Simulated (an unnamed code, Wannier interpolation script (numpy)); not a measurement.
**honeycomb InSb sheet capped with I on both sides: intrinsic spin Hall effect**

How well does honeycomb InSb sheet capped with I on both sides turn a charge current into a spin current?

Main program and level: unnamed code; PBE, plane waves, spinors with spin–orbit coupling; Wannier interpolation.

**1. Starting point**

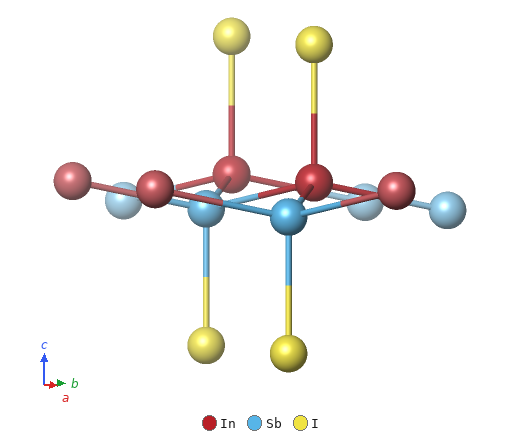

The cell as given, from the side, with the c axis up (indium red, antimony blue, iodine yellow). 2×1×1 cells are drawn. Some periodic images of atoms are drawn too.

The cell holds 4 atoms: 1 In, 1 Sb and 2 I. Its edges and angles: a = 4.993 Å, b = 4.993 Å, c = 19.190 Å, α = 90.0°, β = 90.0°, γ = 120.0°. own sheet built from covalent radii, 13 A of vacuum; start for a relaxation. Vacuum lies along c.

 

**2. Coarse relaxation**

The built sheet is only a guess, so atoms and in-plane cell are relaxed first, cheaply: no spin–orbit coupling and a coarse mesh. The height of the cell is held.

The input, input.yaml:

```yaml
crystal:
  lattice:
    - [4.99256, 0.0, 0.0]
    - [-2.49628, 4.323683, 0.0]
    - [0.0, 0.0, 19.19]
  atoms:
    - { symbol: In, position: [0.33333333, 0.66666667, 0.51524231] }
    - { symbol: Sb, position: [0.66666667, 0.33333333, 0.48397603] }
    - { symbol: I, position: [0.33333333, 0.66666667, 0.66167275] }
    - { symbol: I, position: [0.66666667, 0.33333333, 0.33910891] }
kpoints:
  mp_grid: { grid: [4, 4, 1] }
scf:
  occupations: { method: fermi_dirac, width: 0.05 }
  max_iter: 100
hamiltonian:
  xc: pbe
relax:
  adjacent_minimum: "off"
  f_tol: 0.05
  max_steps: 40
  cell: { fix: [c, alpha, beta] }
```

Run with:

```console
$ dft run input.yaml --threads 4 --pin off --max-ram 10240MiB --backend cpu --events-out ev --progress --plain --runs-dir out
```

Numbers of over 12 decimals in the logs are rounded to 6 here.

The program printed:

```text
Engine: dft, x86_64-unknown-linux-gnu
Pseudopotentials: kind: paw
Pseudopotential: In, paw, valence charge 13, recommended cutoff 420 eV (normal), In.paw
Pseudopotential: Sb, paw, valence charge 15, recommended cutoff 420 eV (normal), Sb.paw
Pseudopotential: I, paw, valence charge 17, recommended cutoff 420 eV (normal), I.paw
Functional definition: PBE
  parameter kappa = 0.804
[...]
cell:  # Å, volume = 402.2348 Å³
    - [4.919682, 0.0, 0]
    - [-2.459841, 4.260570, 0]
    - [0, 0, 19.19]
  atoms:
    - { symbol: In, position: [0.333333, 0.666667, 0.519710] }
    - { symbol: Sb, position: [0.666667, 0.333333, 0.480681] }
    - { symbol: I, position: [0.333333, 0.666667, 0.661905] }
    - { symbol: I, position: [0.666667, 0.333333, 0.337703] }
[key lines of the parts left out:]
SCF converged after 6 iterations
Free energy (F): -27109.015610 eV
Fermi energy:    -1.314480 eV
P = ⅓ Tr σ = -0.0289 GPa (-0.289 kbar)
```

It took 8 s on 4 threads of Intel Xeon Platinum 8488C (Sapphire Rapids), shared host; peak memory 0.77 GiB; 23 s of CPU time.

The steps of the relaxation:

```tsv
step	energy less that of the first step (eV)	largest force component (eV/Å)	pressure (GPa)	volume (Å³)
1	0.0000	0.5686	-0.31	414.24
2	-0.0246	0.1988	-0.27	406.77
3	-0.0348	0.2257	0.07	405.74
4	-0.0397	0.0088	-0.05	404.18
5	-0.0404	0.0080	-0.03	402.23
6*	-0.0397	0.0079	-0.03	402.23
```

Relaxation steps marked * repeat the geometry before them on a plane-wave basis chosen anew for their cell, so energy and pressure can jump there.

Forces are held to the 6 operations that the run works with; a distortion that breaks them can't arise in this run.

```tsv
cell as run	before	after	change
a (Å)	4.993	4.920	-1.5 %
b (Å)	4.993	4.920	-1.5 %
```

The atoms that moved most (Å, along periodic axes as changes of fractional coordinates times the final cell, across vacuum about the mean position):

```tsv
atom	dx	dy	dz	length
In1	0.000	0.000	0.086	0.086
Sb2	0.000	0.000	-0.063	0.063
I4	0.000	0.000	-0.027	0.027
```

Final coordinates:

```cif
data_structure
_symmetry_space_group_name_H-M 'P 1'
_symmetry_Int_Tables_number 1
_cell_length_a 4.9197
_cell_length_b 4.9197
_cell_length_c 19.1900
_cell_angle_alpha 90.000
_cell_angle_beta 90.000
_cell_angle_gamma 120.000
_cell_volume 402.23
loop_
_atom_site_label
_atom_site_type_symbol
_atom_site_fract_x
_atom_site_fract_y
_atom_site_fract_z
_atom_site_occupancy
In1 In 0.33333 0.66667 0.51971 1
Sb2 Sb 0.66667 0.33333 0.48068 1
I3 I 0.33333 0.66667 0.66191 1
I4 I 0.66667 0.33333 0.33770 1
```

**3. Relaxation**

A finer mesh and a tighter force limit carry the relaxation on; a new start also renews the basis for the changed cell.

The input, input.yaml:

```yaml
crystal:
  lattice:
    - [4.9196820082, 0.0, 0.0]
    - [-2.4598410041, 4.2605695976, 0.0]
    - [0.0, 0.0, 19.19]
  atoms:
    - { symbol: In, position: [0.3333333333, 0.6666666667, 0.5197104494] }
    - { symbol: Sb, position: [0.6666666667, 0.3333333333, 0.4806809503] }
    - { symbol: I, position: [0.3333333333, 0.6666666667, 0.6619052375] }
    - { symbol: I, position: [0.6666666667, 0.3333333333, 0.3377033628] }
kpoints:
  mp_grid: { grid: [6, 6, 1] }
scf:
  occupations: { method: fermi_dirac, width: 0.05 }
  max_iter: 100
hamiltonian:
  xc: pbe
relax:
  adjacent_minimum: "off"
  f_tol: 0.01
  max_steps: 60
  cell: { fix: [c, alpha, beta] }
```

The program printed:

```text
[...]
Crystal: 4 atoms, lattice volume = 402.235 Å³
Basis set: ecut = 420 eV, 7847 PW (Γ), exchange–correlation on 72×72×270 points (8 copies of the dense FFT grid, shifted against one another)
Bands: 38, of which v1, the nominal top of the filled ones, is band 31 counted from 1 (30 counted from 0)
Symmetry: 6 space group operations
[...]
k-points: 7 of 36 (time reversal used)
[...]
--- Relaxed structure (5 steps of the walk, 5 accepted, 1 SCFs on fresh bases) ---
[...]
cell:  # Å, volume = 393.9967 Å³
    - [4.869041, 0.0, 0]
    - [-2.434521, 4.216714, 0]
    - [0, 0, 19.19]
  atoms:
    - { symbol: In, position: [0.333333, 0.666667, 0.520973] }
    - { symbol: Sb, position: [0.666667, 0.333333, 0.479619] }
    - { symbol: I, position: [0.333333, 0.666667, 0.662661] }
    - { symbol: I, position: [0.666667, 0.333333, 0.336748] }
[key lines of the parts left out:]
SCF converged after 5 iterations
Free energy (F): -27109.064514 eV
Fermi energy:    -1.167817 eV
P = ⅓ Tr σ = -0.0029 GPa (-0.029 kbar)
```

It took 8.8 s on 4 threads; peak memory 0.83 GiB; 32 s of CPU time.

The steps of the relaxation:

```tsv
step	energy less that of the first step (eV)	largest force component (eV/Å)	pressure (GPa)	volume (Å³)
1	0.0000	0.0765	-0.09	402.23
2	-0.0018	0.0552	-0.12	397.61
3	-0.0041	0.0611	-0.02	396.32
4	-0.0046	0.0153	0.00	394.83
5	-0.0048	0.0040	0.00	394.00
6*	-0.0043	0.0040	0.00	394.00
```

Relaxation steps marked * repeat the geometry before them on a plane-wave basis chosen anew for their cell, so energy and pressure can jump there.

Forces are held to the 6 operations that the run works with; a distortion that breaks them can't arise in this run.

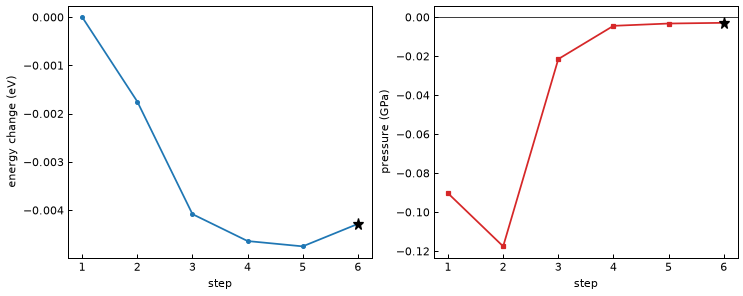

Energy and pressure along the relaxation. Stars mark steps on a basis chosen anew.

```tsv
cell as run	before	after	change
a (Å)	4.920	4.869	-1.0 %
b (Å)	4.920	4.869	-1.0 %
```

The atoms that moved most (Å, along periodic axes as changes of fractional coordinates times the final cell, across vacuum about the mean position):

```tsv
atom	dx	dy	dz	length
In1	0.000	0.000	0.024	0.024
Sb2	0.000	0.000	-0.020	0.020
I4	0.000	0.000	-0.018	0.018
I3	0.000	0.000	0.014	0.014
```

Final coordinates:

```cif
data_structure
_symmetry_space_group_name_H-M 'P 1'
_symmetry_Int_Tables_number 1
_cell_length_a 4.8690
_cell_length_b 4.8690
_cell_length_c 19.1900
_cell_angle_alpha 90.000
_cell_angle_beta 90.000
_cell_angle_gamma 120.000
_cell_volume 394.00
loop_
_atom_site_label
_atom_site_type_symbol
_atom_site_fract_x
_atom_site_fract_y
_atom_site_fract_z
_atom_site_occupancy
In1 In 0.33333 0.66667 0.52097 1
Sb2 Sb 0.66667 0.33333 0.47962 1
I3 I 0.33333 0.66667 0.66266 1
I4 I 0.66667 0.33333 0.33675 1
```

**4. SCF on spinors**

A spin Hall current needs spin–orbit coupling here, so the states are spinors from the start. The run fixes the density and the energy scale for the windows of the Wannier step. A path through the zone is solved too, as a test for the model.

The input, input.yaml:

```yaml
crystal:
  lattice:
    - [4.8690414223, 0.0, 0.0]
    - [-2.4345207112, 4.2167135638, 0.0]
    - [0.0, 0.0, 19.19]
  atoms:
    - { symbol: In, position: [0.3333333333, 0.6666666667, 0.5209729592] }
    - { symbol: Sb, position: [0.6666666667, 0.3333333333, 0.4796188595] }
    - { symbol: I, position: [0.3333333333, 0.6666666667, 0.6626605056] }
    - { symbol: I, position: [0.6666666667, 0.3333333333, 0.3367476756] }
kpoints:
  mp_grid: { grid: [5, 5, 1] }
  band_path:
    path:
      - [0.0, 0.0, 0.0]
      - [0.5, 0.0, 0.0]
      - [0.3333333333, 0.3333333333, 0.0]
      - [0.0, 0.0, 0.0]
    npoints: 15
scf:
  occupations: { method: fermi_dirac, width: 0.05 }
  n_extra_bands: 12
  max_iter: 120
hamiltonian:
  xc: pbe
magnetization:
  noncollinear: true
  spin_orbit: true
output:
  write_bands: true
  eigenvalues: true
checkpoint:
  write: ck
```

The program printed:

```text
[...]
non-collinear run that drives no moment, with spin-orbit: no starting moment large enough to seed its density (crystal.atoms[].spin), no starting occupations that ask for one, no magnetisation constraint and no magnetic field, so the semilocal B_xc is pinned to zero
Crystal: 4 atoms, lattice volume = 393.997 Å³
Basis set: ecut = 420 eV, 7679 PW (Γ)
Bands: 74, of which v1, the nominal top of the filled ones, is band 62 counted from 1 (61 counted from 0)
Symmetry: 6 space group operations + 6 with time reversal
[...]
k-points: 5 of 25 (time reversal used)
Projection manifold: j_resolved (fully-relativistic pseudo-atomic orbitals)
[...]
SCF iter   1: F=—  HF=-27119.802672 eV  |F-HF|=—  |Δ(HF+E_count)|=         —  Δρ=1.21e-2  dr2=1.25e0  dr2_m=0.00e0 (ungated)  ethr=2.04e-3  |M|=0.00e0 ∫|m|=0.00e0 μB  |m|>n=0.0e0 m-floor=0.0e0 τ_xc=0.0e0  β_m=1.00  ⟨swp⟩=2.2  Hψ=2514  notcnv=0
[...]
spin=Noncollinear: LDOS preconditioning applied to the charge; magnetization (m_x, m_y, m_z) channels mix plain (no charge-response kernel on spin).
SCF iter   2: F=—  HF=-27119.879540 eV  |F-HF|=—  |Δ(HF+E_count)|=   7.69e-2  Δρ=9.47e-3  dr2=2.24e0  dr2_m=0.00e0 (ungated)  ethr=2.02e-3  |M|=0.00e0 ∫|m|=0.00e0 μB  |m|>n=0.0e0 m-floor=0.0e0 τ_xc=0.0e0  β_m=0.78  ⟨swp⟩=4.2  Hψ=1065  notcnv=0  defer=32
[...]
SCF iter   9: F=-27119.515299 eV  HF=-27119.515299 eV  |F-HF|=9.07e-9  |Δ(HF+E_count)|=   2.36e-7  Δρ=2.61e-6  dr2=4.00e-8  dr2_m=0.00e0 (ungated)  ethr=1.61e-10  |M|=0.00e0 ∫|m|=0.00e0 μB  |m|>n=0.0e0 m-floor=0.0e0 τ_xc=0.0e0  ⟨swp⟩=16.0  Hψ=1732  notcnv=0
SCF 1 converged in 9 iterations: F = -27119.515299 eV  dr2 = 4.00e-8
[...]
NSCF: frozen V_eff on 46 k-points
SCF converged after 9 iterations
Magnetization: |M| = 0.0000 μB,  M = (+0.0000, +0.0000, +0.0000) μB
Absolute magnetization: 0.0000 μB (∫|m|)
  site 0: m = (+0.0000, +0.0000, +0.0000) μB, |m| = 0.0000 μB  (R = 1.12 Å)
  site 1: m = (+0.0000, +0.0000, +0.0000) μB, |m| = 0.0000 μB  (R = 1.13 Å)
  site 2: m = (+0.0000, +0.0000, +0.0000) μB, |m| = 0.0000 μB  (R = 1.12 Å)
  site 3: m = (+0.0000, +0.0000, +0.0000) μB, |m| = 0.0000 μB  (R = 1.13 Å)
Free energy (F): -27119.515299 eV
[...]
Internal energy: -27119.512687 eV  (E = F + TS)
E sigma→0 (E₀):  -27119.513993 eV
Entropy (-TS):   -0.002612 eV (-0.653 meV/atom)
Fermi energy:    -1.007570 eV
[...]
--- Band table (eV; the first three rows and the last of 5) ---
  k-point 0: bands = [... 58 lower, -1.4392, -1.4392, -1.1562, -1.1562, -0.8838, -0.8838, 0.4687, 0.4687, ... 8 higher]
  k-point 1: bands = [... 58 lower, -1.7848, -1.7713, -1.2916, -1.2628, 0.1397, 0.1849, 0.6435, 0.7187, ... 8 higher]
  k-point 2: bands = [... 58 lower, -2.0490, -2.0478, -1.4906, -1.4811, 0.2167, 0.2216, 0.8989, 0.9047, ... 8 higher]
  k-point 4: bands = [... 58 lower, -2.2789, -2.1230, -1.8411, -1.7745, 0.7382, 0.8479, 1.4226, 1.6302, ... 8 higher]
```

Elapsed: 41 s, on 4 threads; peak memory 2.5 GiB.

This step gave:

| Property | Result |
| --- | --- |
| Fermi energy | -1.008 eV |
| gap, the smaller of mesh and path | 0.221 eV |

The run, held to time reversal, converged; its Fermi energy lies at -1.01 eV on this program's zero.

**5. Topological invariants**

The run restarts from the converged density, follows the filled states over planes of the zone, and reads parities where the symmetry of the state allows it.

input.yaml, the sections that differ from step 4:

```yaml
kpoints:
  mp_grid: { grid: [5, 5, 1] }
checkpoint:
  read: ck
output:
  topological_invariants: true
# crystal, scf, hamiltonian, magnetization: as in step 4
```

The program printed:

```text
[...]
Crystal: 4 atoms, lattice volume = 393.997 Å³
Basis set: ecut = 420 eV, 7679 PW (Γ)
Bands: 74, of which v1, the nominal top of the filled ones, is band 62 counted from 1 (61 counted from 0)
Symmetry: 6 space group operations + 6 with time reversal
[...]
k-points: 5 of 25 (time reversal used)
[...]
--- Topological invariants of the lowest 62 bands, as many as the electrons (of this functional, at the state reached) ---
  two sampled axes: the sheet's index is ν = 1
  bands 62 and 63 are separated throughout the plane, as estimated from the states at the SCF's k-points
  smallest direct gap kept (no minimum is searched for): 0.2688 eV, known to 1.3e-3 eV, at k = (0.0125, 0.0125, 0.0000) in reciprocal vectors
  plane       ν
  k3 = 0      1
[key lines of the parts left out:]
Converged-ψ floor refinement (derivative, response, wavefunction or occupation consumer): ⟨swp⟩=8.2  Hψ=2727  notcnv=0
SCF converged after 3 iterations
Magnetization: |M| = 0.0000 μB,  M = (+0.0000, +0.0000, +0.0000) μB
Free energy (F): -27119.515299 eV
Fermi energy:    -1.007471 eV
```

The job ended after 35 s (4 threads; peak memory 2.3 GiB).

Planes of the zone:

```tsv
normal	place	result
b3	centre	ν = 1
```

The Z₂ index is 1: the filled bands are those of a quantum spin Hall system, with protected edge states across the direct gap.

**6. The Wannier set**

The dense sums are done on a tight-binding model made from this coarse mesh. The frozen window covers the Fermi energy, where the model has to be best; the outer window reaches high to give the trial orbitals states to project on.

Trial orbitals: In 5s, In 5p, Sb 5s, Sb 5p, I 5s and I 5p (32 spinor functions). The windows are counted from the Fermi energy of the run before: outer to 10.7 eV above it, frozen to 3.1 eV.

Edit input.yaml of step 5 so:

```diff
@@ -24,2 +24,12 @@
 output:
-  topological_invariants: true
+  wannier:
+    kmesh: [3, 3, 1]
+    projections:
+      - { species: In, l: s, shell: 5 }
+      - { species: In, l: p, shell: 5 }
+      - { species: Sb, l: s, shell: 5 }
+      - { species: Sb, l: p, shell: 5 }
+      - { species: I, l: s, shell: 5 }
+      - { species: I, l: p, shell: 5 }
+    seedname: w
+    disentanglement: { window: [-13.66, 9.66], frozen_window: [-13.66, 2.12] }
```

The program printed:

```text
[...]
Crystal: 4 atoms, lattice volume = 393.997 Å³
Basis set: ecut = 420 eV, 7679 PW (Γ)
Bands: 74, of which v1, the nominal top of the filled ones, is band 62 counted from 1 (61 counted from 0)
Symmetry: 6 space group operations + 6 with time reversal
[...]
k-points: 5 of 25 (time reversal used)
Projection manifold: j_resolved (fully-relativistic pseudo-atomic orbitals)
[...]
SCF iter   3: F=-27119.515299 eV  HF=-27119.515299 eV  |F-HF|=9.84e-9  |Δ(HF+E_count)|=   7.90e-8  Δρ=1.94e-6  dr2=1.21e-8  dr2_m=0.00e0 (ungated)  ethr=1.09e-10  |M|=0.00e0 ∫|m|=0.00e0 μB  |m|>n=0.0e0 m-floor=0.0e0 τ_xc=0.0e0  ⟨swp⟩=1.0  Hψ=1086  notcnv=0
SCF 1 converged in 3 iterations: F = -27119.515299 eV  dr2 = 1.21e-8
[...]
WARN: eigensolver did not converge (k=0): 4 band(s) unlocked after 20 sweeps at ethr=1.70e-12 eV (storage-precision floor; scheduled 1.00e-12 eV) (lowest unlocked band 70, counted from 0; max residual 1.40e-3 eV among the unlocked bands, 1.40e-3 eV over every band; other slots of this pass that fall short are told together in one closing line; warning suppressed until the next SCF loop or pass starts)
WARN: eigensolver did not converge in 5 slots of this pass, the one above among them; of largest residual over every band (k=1): 6 band(s) unlocked (lowest unlocked band 68, counted from 0; max residual 1.11e-2 eV among the unlocked bands, 1.11e-2 eV over every band); of lowest unlocked band (k=1): band 68
the Wannier pass solved 5 of the 9 points of its mesh, and has the states at the others by symmetry: states obtained by the crystal's operations at points that were solved too leave a residual of 2.79e-13 eV (read by the count's bands and the next), within 6.67e-6 eV
[...]
SCF converged after 3 iterations
Magnetization: |M| = 0.0000 μB,  M = (+0.0000, +0.0000, +0.0000) μB
Absolute magnetization: 0.0000 μB (∫|m|)
  site 0: m = (+0.0000, +0.0000, +0.0000) μB, |m| = 0.0000 μB  (R = 1.12 Å)
  site 1: m = (+0.0000, +0.0000, +0.0000) μB, |m| = 0.0000 μB  (R = 1.13 Å)
  site 2: m = (+0.0000, +0.0000, +0.0000) μB, |m| = 0.0000 μB  (R = 1.12 Å)
  site 3: m = (+0.0000, +0.0000, +0.0000) μB, |m| = 0.0000 μB  (R = 1.13 Å)
Free energy (F): -27119.515299 eV
[...]
Internal energy: -27119.512687 eV  (E = F + TS)
E sigma→0 (E₀):  -27119.513993 eV
Entropy (-TS):   -0.002613 eV (-0.653 meV/atom)
Fermi energy:    -1.007471 eV
[...]
--- Band table (eV; the first three rows and the last of 5) ---
  k-point 0: bands = [... 58 lower, -1.4391, -1.4391, -1.1561, -1.1561, -0.8837, -0.8837, 0.4688, 0.4688, ... 8 higher]
  k-point 1: bands = [... 58 lower, -1.7847, -1.7712, -1.2915, -1.2627, 0.1398, 0.1850, 0.6436, 0.7187, ... 8 higher]
  k-point 2: bands = [... 58 lower, -2.0489, -2.0477, -1.4906, -1.4810, 0.2168, 0.2218, 0.8990, 0.9048, ... 8 higher]
  k-point 4: bands = [... 58 lower, -2.2789, -2.1229, -1.8410, -1.7744, 0.7383, 0.8479, 1.4227, 1.6303, ... 8 higher]
```

Elapsed: 43 s, on 4 threads; peak memory 2.5 GiB; 2.7 min of CPU time.

The run warns that some states missed the solver's threshold; the test on the path below shows whether that reached the model.

The run wrote the overlaps, projections and energies for the next step.

[end of part 1 of 2]

[Logs and program files are shortened in this print: banners, set-up blocks, solver, clock and traceback lines can be left out without a mark of their own.]

[Logs are printed without paths, hosts, clocks, repeated set-up lines and the standing remarks that a program may print on its own settings, such as how far it seeks lower states.]

[Hosts, paths, dates, database ids (printed as entryN), source tags and the programs' standing remarks are cut or masked in the printed files.]

[Where a cell is said to come from a database of computed structures, the database is the Materials Project.]

[Lattice constants of own cells that a recipe calls measured were typed without a cited source.]
